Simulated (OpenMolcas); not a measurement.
# A workflow on H2O (water)

Wanted: a single-point energy (UHF/pcseg-0), then the energy (CASSCF(2,2)/pcseg-0), then a single-point energy (CASPT2(2,2)/pcseg-0), then a single-point energy (SC-NEVPT2(2,2)/pcseg-0), then the energy (MRCI(2,2)/pcseg-0) of H2O (water). 

The results are computed with OpenMolcas 26.06.

### Step 1. The system as given

H2O: 3 atoms, total charge 0, spin state singlet. SMILES: `O`. The O1–H3 distance was set to 1.439 Å, away from the relaxed value. At this shape a bond of the SMILES string is far longer than usual.

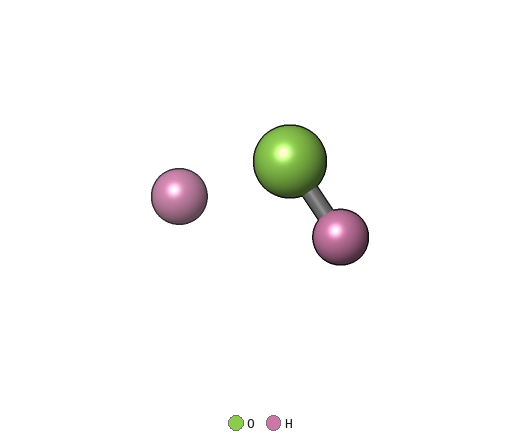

The structure, seen from a chosen angle (oxygen green, hydrogen pink).

### Step 2. The energy at UHF/pcseg-0 (run 1)

Contents of struct.xyz:

```xyz
3

O     -0.372153     0.674621    -0.123549
H      0.397047     1.022821     0.332351
H     -0.163800    -0.748600    -0.174700
```

Contents of step1.inp:

```
&gateway
 baslib
 $CurrDir
 coord
 struct.xyz
 basis
 pcseg-0
 group
 NoSym

&seward

&scf
 uhf
 scramble
 0.25
 prorbitals
 1 1
```

The basis set pcseg-0 is read from a file made from the Basis Set Exchange's data (not shown).

Command:

```bash
$ export MOLCAS_MEM=1860
$ pymolcas step1.inp > step1.log
```

Standard output:

```text
--- Start Module: gateway ---
[...]
--- Stop Module: gateway /rc=_RC_ALL_IS_WELL_ ---
--- Start Module: seward ---
[...]
      Basis functions           13
--- Stop Module: seward /rc=_RC_ALL_IS_WELL_ ---
--- Start Module: scf ---
[...]
       Convergence after  33 Iterations
[...]
::    Total SCF energy                                -75.6911291954
[...]
      Total spin, S                                     0.2391146465
[...]
      Total electronic charge=   10.000000
      Total            charge=   -0.000000
[...]
      Dipole Moment (debye):
      Origin of the operator (angstrom)=   -0.3175    0.6145   -0.1009
                   X=  1.8698E+00               Y= -6.8382E-01               Z=  9.3211E-01           Total=  2.1983E+00
      Quadrupole Moment (debye*angstrom):
[...]
--- Stop Module: scf /rc=_RC_ALL_IS_WELL_ ---
[...]
```

Wall time 2.1 s (1 thread of Arm Neoverse V1, shared host); peak memory 0.37 GiB.

### Step 3. The energy at CASSCF(2,2)/pcseg-0 (run 2)

struct.xyz is that of step 2.

Contents of step2.inp:

```
>>> EXPORT MOLCAS_PRINT=2
&GATEWAY
BasLib=$CurrDir
Coord=struct.xyz
Basis=pcseg-0
Group=NoSym
&SEWARD
&RASSCF
FileOrb=$CurrDir/step1.UnaOrb
Spin=1
Nactel=2 0 0
Inactive=4
Ras2=2
OrbListing=Nothing
```

The basis set pcseg-0 is read from a file made from the Basis Set Exchange's data (not shown).

Command:

```bash
$ export MOLCAS_MEM=1860
$ pymolcas step2.inp > step2.log
```

Standard output:

```text
--- Start Module: gateway ---
[...]
--- Stop Module: gateway /rc=_RC_ALL_IS_WELL_ ---
--- Start Module: seward ---
[...]
      Basis functions           13
--- Stop Module: seward /rc=_RC_ALL_IS_WELL_ ---
--- Start Module: rasscf ---
[...]
      Number of active orbitals                  2
[...]
      Spin quantum number                      0.0
[...]
      Active orbitals                            2
[...]
      Number of CSFs                             3
[...]
      Number of root(s) required                 1
[...]
      Convergence after 10 iterations
[...]
      printout of CI-coefficients larger than  0.05 for root  1
      energy=     -75.736267
      conf/sym  11     Coeff  Weight
             1  20   0.96901 0.93899
             3  02  -0.24700 0.06101
      Natural orbitals and occupation numbers for root  1
      sym 1:   1.877980   0.122020
      ************************************************************************************************************************
      *                                                    Final results                                                     *
[...]
::    RASSCF root number  1 Total energy:    -75.73626693
[...]
      Total electronic charge=   10.000000
      Total            charge=   -0.000000
[...]
      Dipole Moment (debye):
      Origin of the operator (angstrom)=   -0.3175    0.6145   -0.1009
                   X=  1.8692E+00               Y= -6.4876E-01               Z=  9.3583E-01           Total=  2.1887E+00
      Quadrupole Moment (debye*angstrom):
[...]
--- Stop Module: rasscf /rc=_RC_ALL_IS_WELL_ ---
[...]
```

Wall time 1.7 s (1 thread of Arm Neoverse V1, shared host); peak memory 0.37 GiB.

### Step 4. The energy at CASPT2(2,2)/pcseg-0 (run 3)

struct.xyz is that of step 3.

Contents of step3.inp:

```
* H2O CASPT2
&GATEWAY
BASLIB = $CurrDir
COORD = struct.xyz
BASIS = pcseg-0
GROUP = NoSym
&SEWARD
&RASSCF
FILEORB = $CurrDir/step2.RasOrb
SPIN = 1
NACTEL = 2 0 0
INACTIVE = 4
RAS2 = 2
ORBLISTING = Nothing
&CASPT2
IMAGINARY = 0.1
FROZEN = 1
```

The basis set pcseg-0 is read from a file made from the Basis Set Exchange's data (not shown).

Command:

```bash
$ export MOLCAS_MEM=1860
$ pymolcas step3.inp > step3.log
```

Standard output:

```text
--- Start Module: gateway ---
[...]
--- Stop Module: gateway /rc=_RC_ALL_IS_WELL_ ---
[...]
      Basis functions           13
[...]
--- Start Module: rasscf ---
[...]
      Number of active orbitals                  2
[...]
      Spin quantum number                      0.0
[...]
      Active orbitals                            2
[...]
      Number of CSFs                             3
[...]
      Number of root(s) required                 1
[...]
      Convergence after  4 iterations
[...]
      printout of CI-coefficients larger than  0.05 for root  1
      energy=     -75.736267
      conf/sym  11     Coeff  Weight
             1  20   0.96902 0.93899
             3  02  -0.24700 0.06101
      Natural orbitals and occupation numbers for root  1
      sym 1:   1.877981   0.122019
      ************************************************************************************************************************
      *                                                    Final results                                                     *
[...]
::    RASSCF root number  1 Total energy:    -75.73626693
[...]
      Total electronic charge=   10.000000
      Total            charge=   -0.000000
[...]
      Dipole Moment (debye):
      Origin of the operator (angstrom)=   -0.3175    0.6145   -0.1009
                   X=  1.8692E+00               Y= -6.4880E-01               Z=  9.3581E-01           Total=  2.1887E+00
      Quadrupole Moment (debye*angstrom):
[...]
--- Stop Module: rasscf /rc=_RC_ALL_IS_WELL_ ---
--- Start Module: caspt2 ---
[...]
 ###    WARNING: User changed nr of frozen orbitals.                         ###
 ###############################################################################
[...]
      E2 (Variational):          -0.1031485120
      Total energy:             -75.8394154374
[...]
      Reference weight:           0.97322
[...]
::    CASPT2 Root  1     Total energy:    -75.83941544
[...]
--- Stop Module: caspt2 /rc=_RC_ALL_IS_WELL_ ---
[...]
```

It took 1.6 s on 1 thread of Arm Neoverse V1, shared host; peak memory 0.37 GiB.

### Step 5. A single-point energy at SC-NEVPT2(2,2)/pcseg-0 (run 4)

struct.xyz is that of step 4.

Contents of step4.inp:

```
* H2O NEVPT2
>>> EXPORT MOLCAS_PRINT=2

&GATEWAY
  BasLib
  $CurrDir
  Coord
  struct.xyz
  Basis
  pcseg-0
  Group
  NoSym

&SEWARD

&RASSCF
  FileOrb
  $CurrDir/step2.RasOrb
  Spin
  1
  Nactel
  2 0 0
  Inactive
  4
  Ras2
  2
  OrbListing
  Nothing

&CASPT2
  SC-NEVPT2
  Frozen
  1
```

The basis set pcseg-0 is read from a file made from the Basis Set Exchange's data (not shown).

Command:

```bash
$ export MOLCAS_MEM=1860
$ pymolcas step4.inp > step4.log
```

Standard output:

```text
--- Start Module: gateway ---
[...]
--- Stop Module: gateway /rc=_RC_ALL_IS_WELL_ ---
[...]
      Basis functions           13
[...]
--- Start Module: rasscf ---
[...]
      Number of active orbitals                  2
[...]
      Spin quantum number                      0.0
[...]
      Active orbitals                            2
[...]
      Number of CSFs                             3
[...]
      Number of root(s) required                 1
[...]
      Convergence after  4 iterations
[...]
      printout of CI-coefficients larger than  0.05 for root  1
      energy=     -75.736267
      conf/sym  11     Coeff  Weight
             1  20   0.96902 0.93899
             3  02  -0.24700 0.06101
      Natural orbitals and occupation numbers for root  1
      sym 1:   1.877981   0.122019
      ************************************************************************************************************************
      *                                                    Final results                                                     *
[...]
::    RASSCF root number  1 Total energy:    -75.73626693
[...]
      Total electronic charge=   10.000000
      Total            charge=   -0.000000
[...]
      Dipole Moment (debye):
      Origin of the operator (angstrom)=   -0.3175    0.6145   -0.1009
                   X=  1.8692E+00               Y= -6.4880E-01               Z=  9.3581E-01           Total=  2.1887E+00
      Quadrupole Moment (debye*angstrom):
[...]
--- Stop Module: rasscf /rc=_RC_ALL_IS_WELL_ ---
--- Start Module: caspt2 ---
[...]
 ###    WARNING: User changed nr of frozen orbitals.                         ###
 ###############################################################################
[...]
      E2 (Variational):          -0.1047769194
[...]
      E2 (Variational):          -0.1047136799
      Total energy:             -75.8409806054
[...]
      Reference weight:           0.97216
[...]
::    SC-NEVPT2 Root  1     Total energy:    -75.84098061
[...]
--- Stop Module: caspt2 /rc=_RC_ALL_IS_WELL_ ---
[...]
```

Run time: 1.6 s. Hardware: 1 thread of Arm Neoverse V1, shared host; peak memory 0.37 GiB.

### Step 6. The energy at MRCI(2,2)/pcseg-0 (run 5)

struct.xyz is that of step 5.

Contents of step5.inp:

```
&gateway
 baslib=$CurrDir
 coord=struct.xyz
 basis=pcseg-0
 group=NoSym

&seward

&rasscf
 fileorb=$CurrDir/step2.RasOrb
 spin=1
 nactel=2 0 0
 inactive=4
 ras2=2
 orblisting=Nothing

&motra
 lumorb
 frozen=1

&guga
 electrons=8
 spin=1
 inactive=3
 active=2
 ciall=1

&mrci
 sdci
```

The basis set pcseg-0 is read from a file made from the Basis Set Exchange's data (not shown).

Command:

```bash
$ export MOLCAS_MEM=1860
$ pymolcas step5.inp > step5.log
```

Standard output:

```text
--- Start Module: gateway ---
[...]
--- Stop Module: gateway /rc=_RC_ALL_IS_WELL_ ---
[...]
      Basis functions           13
[...]
      Number of active orbitals                  2
[...]
      Spin quantum number                      0.0
[...]
      Active orbitals                            2
[...]
      Number of CSFs                             3
[...]
      Number of root(s) required                 1
[...]
      Convergence after  4 iterations
[...]
      printout of CI-coefficients larger than  0.05 for root  1
      energy=     -75.736267
      conf/sym  11     Coeff  Weight
             1  20   0.96902 0.93899
             3  02  -0.24700 0.06101
      Natural orbitals and occupation numbers for root  1
      sym 1:   1.877981   0.122019
      ************************************************************************************************************************
      *                                                    Final results                                                     *
[...]
::    RASSCF root number  1 Total energy:    -75.73626693
[...]
      Dipole Moment (debye):
      Origin of the operator (angstrom)=   -0.3175    0.6145   -0.1009
                   X=  1.8692E+00               Y= -6.4880E-01               Z=  9.3581E-01           Total=  2.1887E+00
      Quadrupole Moment (debye*angstrom):
[...]
      *** WARNING: Default frozen orbitals is overwritten by user input.
      *** Default values:   1
[...]
--- Start Module: guga ---
[...]
--- Stop Module: guga /rc=_RC_ALL_IS_WELL_ ---
--- Start Module: mrci ---
[...]
       (But an ACPF correction will be computed)
       USE THE DEFAULT ACPF G-VALUE GFAC=  0.25000000000000000
[...]
                      CI ENERGY:   -75.84386397
[...]
                ACPF CORRECTION:    -0.00259013
[...]
      Total electronic charge=   10.000000
      Total            charge=   -0.000000
[...]
     ACPF CORRECTION:     -0.00259013
[...]
  CI State   1     Total energy:    -75.84386397     QDav:     -0.00348145     QACPF:     -0.00259013
[...]
--- Stop Module: mrci /rc=_RC_ALL_IS_WELL_ ---
[...]
```

It took 1.7 s on 1 thread of Arm Neoverse V1, shared host; peak memory 0.37 GiB.

### Step 7. What came out

| quantity | value |
| --- | --- |
| run 1, UHF/pcseg-0: total energy | -75.69113 Eh |
| run 1, UHF/pcseg-0: dipole moment | 2.20 D |
| run 1, UHF/pcseg-0: HOMO energy | -12.91 eV |
| run 1, UHF/pcseg-0: LUMO energy | 3.06 eV |
| run 1, UHF/pcseg-0: HOMO–LUMO gap | 15.97 eV |
| run 1, UHF/pcseg-0: ⟨S²⟩ | 0.296 |
| run 2, CASSCF(2,2)/pcseg-0: total energy | -75.73627 Eh |
| run 2, CASSCF(2,2)/pcseg-0: dipole moment (CASSCF density) | 2.19 D |
| run 3, CASPT2(2,2)/pcseg-0: total energy | -75.83942 Eh |
| run 3, CASPT2(2,2)/pcseg-0: dipole moment (CASSCF density) | 2.19 D |
| run 4, SC-NEVPT2(2,2)/pcseg-0: total energy | -75.84098 Eh |
| run 4, SC-NEVPT2(2,2)/pcseg-0: dipole moment (CASSCF density) | 2.19 D |
| run 5, MRCI(2,2)/pcseg-0: total energy | -75.84386 Eh |
| run 5, MRCI(2,2)/pcseg-0: dipole moment (CASSCF density) | 2.19 D |

⟨S²⟩ (run 1, UHF/pcseg-0) is 0.30 where a pure singlet has 0.00: the reference is spin-contaminated. Mulliken charges (run 1, UHF/pcseg-0) run from -0.57 on O1 to +0.38 on H2; they depend strongly on the basis.
